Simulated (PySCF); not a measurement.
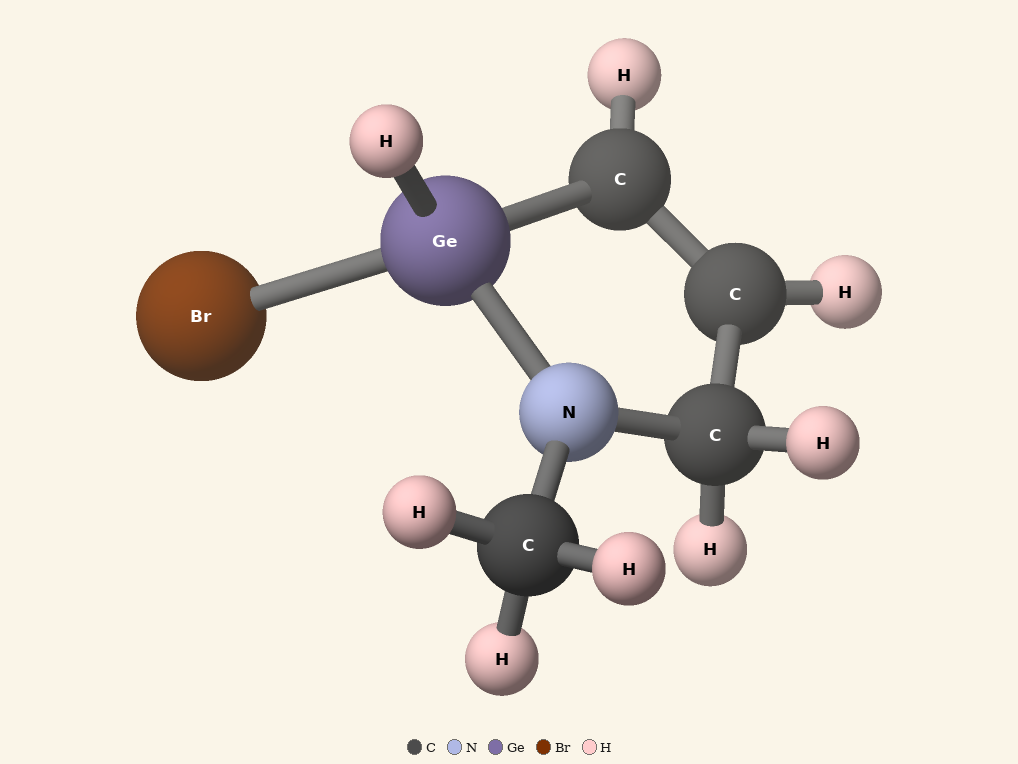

Computed geometry: GFN2-xTB optimisation. No frequency run is at hand to confirm it as a minimum. Properties computed with PBE0/def2-SVPD, gas phase (PySCF 2.14.0). Excitations: vertical, linear response.

Q: Give the dipole moment at this level.

A: 2.90 D.

Q: What is the mean static polarisability?

A: 105.2 bohr³.

Q: Estimate the lowest vertical singlet excitation.

A: 4.80 eV.

Q: Give the LUMO energy (Kohn–Sham orbital) at this level.

A: −0.64 eV.

The geometry is semi-empirical. Around Br, Ge such bond lengths and angles can be off by a tenth of an ångström or more and by several degrees, and values that hang on the shape move with them.

Cost: the TDDFT PBE0/def2-SVPD run behind this (15 atoms in its input) needed 2 min (wall time) on one thread of Arm Neoverse N1, with a peak memory of 0.98 GiB. The host was shared with other jobs.
